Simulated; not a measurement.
Run report: SiCl$_{2}$, geometry relaxation

SiCl$_{2}$, computed with wB97X-V/def2-SVP, RKS.

Figures and captions count atoms from 1; the log counts them from 0 in places.

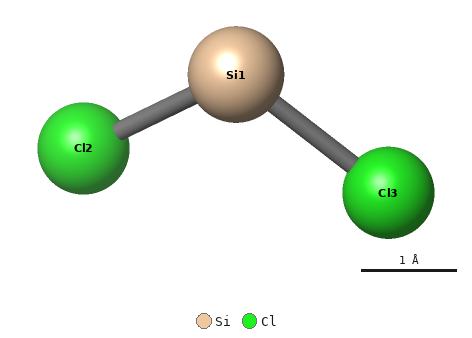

Figure 1. The input geometry (ball-and-stick view, seen at a tilt; atoms are numbered from 1 in the order of the input). Bond lengths as drawn: Cl–Si 2.04 Å.

Input file:
```yaml
crystal:
  periodic: [false, false, false]
  atoms:
    - {symbol: Si, position_ang: [0.116100, 0.389400, 0.310600]}
    - {symbol: Cl, position_ang: [1.694700, -0.903800, 0.219000]}
    - {symbol: Cl, position_ang: [-0.286000, 1.105900, -1.559700]}
basis:
  gaussian:
    orbitals: def2-SVP
total_charge: 0
hamiltonian:
  xc: {name: wB97X-V}
relax: {}
```

Run on 1 thread of Intel Xeon @ 2.50GHz (Skylake/Cascade Lake), 12 GiB of memory available, shared host.

Command:
```bash
dft run job.yaml --threads 1 --pin off --max-ram 3480MiB --events-out events.jsonl --progress --plain --runs-dir runs
```

Output:
```
The last accepted step is kept in runs//last_step.txt (removed where the run ends without a failure and the disk answers)
Functional definition: wB97X-V
  name "wB97X-V"
  parameter omega = 0.3/bohr
  parameter cx = 0.167
  parameter cx1 = 0.603
  parameter cx2 = 1.194
  parameter css0 = 0.556
  parameter css1 = -0.257
  parameter cos0 = 1.219
  parameter cos1 = -1.850
  parameter b = 6.0
  parameter c = 0.01
  exchange = spin_sum(e_x_unif_sr(omega)*poly(b97_u_x, 1 - cx, cx1, cx2)) + cx*exact_x_sr(omega) + exact_x_lr(omega)
  correlation = spin_sum(e_c_pw_same_spin*poly(b97_u_same, css0, css1))
      + integral(e_c_pw_opposite_spin*poly(b97_u_opposite, cos0, cos1)) + vv10(b, c)
515 factors; integrals over basis functions are off by at most 1.5e-4 eV
189 factors; integrals over basis functions are off by at most 4.0e-7 eV
mean field evaluation 1: about -32908.1886 eV, gradient 1.5e1 eV
mean field evaluation 2: about -32908.6031 eV, gradient 1.1e1 eV
mean field evaluation 4: about -32908.9494 eV, gradient 1.7e-1 eV
mean field evaluation 8: about -32908.9536 eV, gradient 2.1e-3 eV
mean field -32908.95358879 eV, -1209.3817378979 hartree, gradient 8.6e-5 eV, S^2 0.000000; 0 other end points of the search recorded, 0 dependent functions left out
the calculation of the forces begins
reference -32908.95358764 eV, -1209.3817378560 hartree; 24, 24 occupied and 30, 30 virtual orbitals, 515 factors
relax step   1: F+E_penalty+E_count = -32908.95358879 eV  Δ(F+E_penalty+E_count) = +0.000e0 eV  max|allowed force component| = 1.305e0 eV/Å  Δτ_max = 0.0000 Å  (24 SCF iters, accepted)
these checks for a lower state are left out or cut short: starts, cluster_reference, orbital_swaps, neighbouring_geometries, increment
515 factors; integrals over basis functions are off by at most 1.3e-4 eV
189 factors; integrals over basis functions are off by at most 3.8e-7 eV
mean field evaluation 16: about -32908.9703 eV, gradient 2.1e-3 eV
mean field -32908.97179936 eV, -1209.3824071240 hartree, gradient 7.0e-5 eV, S^2 0.000000; 0 other end points of the search recorded, 0 dependent functions left out
the calculation of the forces begins
reference -32908.97179826 eV, -1209.3824070837 hartree; 24, 24 occupied and 30, 30 virtual orbitals, 515 factors
relax step   2: F+E_penalty+E_count = -32908.97179936 eV  Δ(F+E_penalty+E_count) = -1.821e-2 eV  max|allowed force component| = 9.090e-1 eV/Å  Δτ_max = 0.1796 Å  (29 SCF iters, accepted)
these checks for a lower state are left out or cut short: starts, cluster_reference, orbital_swaps, neighbouring_geometries, increment
515 factors; integrals over basis functions are off by at most 1.2e-4 eV
189 factors; integrals over basis functions are off by at most 3.9e-7 eV
mean field -32909.04645541 eV, -1209.3851506833 hartree, gradient 2.0e-5 eV, S^2 0.000000; 0 other end points of the search recorded, 0 dependent functions left out
the calculation of the forces begins
reference -32909.04645428 eV, -1209.3851506420 hartree; 24, 24 occupied and 30, 30 virtual orbitals, 515 factors
relax step   3: F+E_penalty+E_count = -32909.04645541 eV  Δ(F+E_penalty+E_count) = -7.466e-2 eV  max|allowed force component| = 1.909e-1 eV/Å  Δτ_max = 0.0995 Å  (28 SCF iters, accepted)
these checks for a lower state are left out or cut short: starts, cluster_reference, orbital_swaps, neighbouring_geometries, increment
515 factors; integrals over basis functions are off by at most 1.2e-4 eV
189 factors; integrals over basis functions are off by at most 3.9e-7 eV
mean field evaluation 32: about -32909.0490 eV, gradient 2.0e-5 eV
mean field -32909.04904285 eV, -1209.3852457700 hartree, gradient 6.4e-5 eV, S^2 0.000000; 0 other end points of the search recorded, 0 dependent functions left out
the calculation of the forces begins
reference -32909.04904172 eV, -1209.3852457287 hartree; 24, 24 occupied and 30, 30 virtual orbitals, 515 factors
relax step   4: F+E_penalty+E_count = -32909.04904285 eV  Δ(F+E_penalty+E_count) = -2.587e-3 eV  max|allowed force component| = 1.516e-2 eV/Å  Δτ_max = 0.0101 Å  (26 SCF iters, accepted)
these checks for a lower state are left out or cut short: starts, cluster_reference, orbital_swaps, neighbouring_geometries, increment
515 factors; integrals over basis functions are off by at most 1.2e-4 eV
189 factors; integrals over basis functions are off by at most 3.9e-7 eV
mean field -32909.04909833 eV, -1209.3852478090 hartree, gradient 1.4e-5 eV, S^2 0.000000; 0 other end points of the search recorded, 0 dependent functions left out
the calculation of the forces begins
reference -32909.04909721 eV, -1209.3852477677 hartree; 24, 24 occupied and 30, 30 virtual orbitals, 515 factors
relax step   5: F+E_penalty+E_count = -32909.04909833 eV  Δ(F+E_penalty+E_count) = -5.548e-5 eV  max|allowed force component| = 1.041e-2 eV/Å  Δτ_max = 0.0041 Å  (23 SCF iters, accepted)
these checks for a lower state are left out or cut short: starts, cluster_reference, orbital_swaps, neighbouring_geometries, increment
515 factors; integrals over basis functions are off by at most 1.2e-4 eV
189 factors; integrals over basis functions are off by at most 3.9e-7 eV
mean field -32909.04910750 eV, -1209.3852481460 hartree, gradient 2.1e-5 eV, S^2 0.000000; 0 other end points of the search recorded, 0 dependent functions left out
the calculation of the forces begins
reference -32909.04910638 eV, -1209.3852481047 hartree; 24, 24 occupied and 30, 30 virtual orbitals, 515 factors
relax step   6: F+E_penalty+E_count = -32909.04910750 eV  Δ(F+E_penalty+E_count) = -9.170e-6 eV  max|allowed force component| = 8.401e-4 eV/Å  Δτ_max = 0.0010 Å  (20 SCF iters, accepted)
```

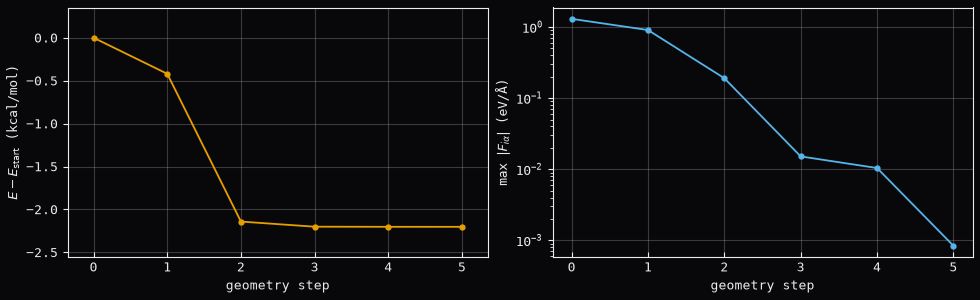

Figure 2. Progress of the relaxation, step by step (the first geometry is step 0 here and step 1 in the log).

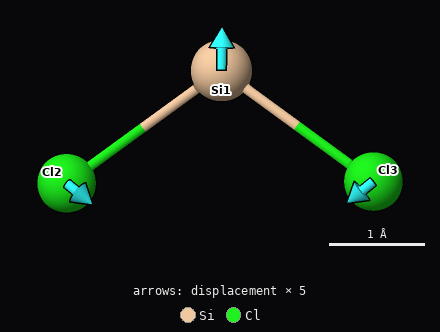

Figure 3. The starting structure with the displacements as teal arrows, magnified 5 times (ball-and-stick view, seen at a tilt). The two geometries are laid on each other by the best rigid fit. After 5 geometry steps the energy has fallen by 2.20 kcal/mol. Largest force component: 1.3 eV/Å at the start, 0.00084 eV/Å at the end. The atom that moves furthest after the best rigid fit is Si1 (0.097 Å). Largest moves by element: Si 0.097 Å, Cl 0.078 Å. Distances before and after: Si1–Cl2 2.043 → 2.083 Å. Among the angles that change: Cl2–Si1–Cl3 109.5° → 101.0°. (Atoms are counted from 1 in the order of the input.)

```
515 factors; integrals over basis functions are off by at most 1.2e-4 eV
189 factors; integrals over basis functions are off by at most 3.9e-7 eV
mean field -32909.04910750 eV, -1209.3852481460 hartree, gradient 2.1e-5 eV, S^2 0.000000; 1 other end points of the search recorded, 0 dependent functions left out
the calculation of the forces begins
reference -32909.04910638 eV, -1209.3852481047 hartree; 24, 24 occupied and 30, 30 virtual orbitals, 515 factors
Total energy: -32909.04910638 eV, -1209.3852481047 hartree
Atom 0 at     0.067854     0.413059     0.391007 Å, force    -0.000504     0.000247     0.000840 eV/Å
Atom 1 at     1.682768    -0.879043     0.146400 Å, force     0.000339    -0.000212    -0.000341 eV/Å
Atom 2 at    -0.225822     1.057484    -1.567508 Å, force     0.000164    -0.000035    -0.000499 eV/Å
Dipole moment:    -0.103809     0.050888     0.173098 e Å
```

Trajectory as extended XYZ (Å, eV, eV/Å), 6 frames, from step=1 to step=6:
```
3
Properties=species:S:1:pos:R:3:forces:R:3 step=1 energy=-32908.95359
Si    0.1161    0.3894    0.3106   -0.7839   0.3847   1.3053
Cl    1.6947   -0.9038    0.2190    0.6052  -0.4086  -0.4617
Cl   -0.2860    1.1059   -1.5597    0.1787   0.0239  -0.8435
3
Properties=species:S:1:pos:R:3:forces:R:3 step=2 energy=-32908.97180
Si    0.0265    0.4333    0.4600    0.5452  -0.2673  -0.9090
Cl    1.6573   -0.8423    0.0704   -0.1745   0.0341   0.5427
Cl   -0.1590    1.0005   -1.5605   -0.3708   0.2332   0.3664
3
Properties=species:S:1:pos:R:3:forces:R:3 step=3 energy=-32909.04646
Si    0.0671    0.4134    0.3923    0.1126  -0.0552  -0.1876
Cl    1.6909   -0.8871    0.1527   -0.1644   0.1373  -0.0033
Cl   -0.2332    1.0652   -1.5751    0.0518  -0.0821   0.1909
3
Properties=species:S:1:pos:R:3:forces:R:3 step=4 energy=-32909.04904
Si    0.0686    0.4127    0.3898    0.0028  -0.0014  -0.0047
Cl    1.6842   -0.8807    0.1486   -0.0152   0.0146  -0.0100
Cl   -0.2280    1.0595   -1.5685    0.0123  -0.0132   0.0147
3
Properties=species:S:1:pos:R:3:forces:R:3 step=5 energy=-32909.04910
Si    0.0673    0.4133    0.3918    0.0062  -0.0031  -0.0104
Cl    1.6825   -0.8786    0.1455   -0.0029   0.0013   0.0054
Cl   -0.2250    1.0568   -1.5675   -0.0033   0.0017   0.0050
3
Properties=species:S:1:pos:R:3:forces:R:3 step=6 energy=-32909.04911
Si    0.0679    0.4131    0.3910   -0.0005   0.0002   0.0008
Cl    1.6828   -0.8790    0.1464    0.0003  -0.0002  -0.0003
Cl   -0.2258    1.0575   -1.5675    0.0002   0.0000  -0.0005
```

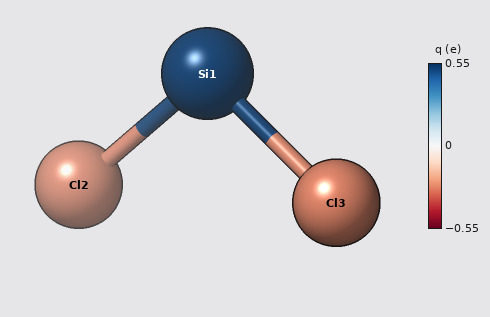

Figure 4. Mulliken charges, as the colour of each atom (ball-and-stick view, seen at a tilt; atoms are numbered from 1 in the order of the input). By element: Si +0.52 and Cl −0.26 e.

Key numbers:

| quantity | value |
| --- | --- |
| outcome | converged |
| total energy | −1209.385248 hartree |
| basis functions | 54 |
| largest force | 0.001 eV/Å |
| SCF solution under orbital rotations | stable |
| dipole moment | 1.00 D |
| wall time | 36 s |
| peak memory | 0.17 GiB |
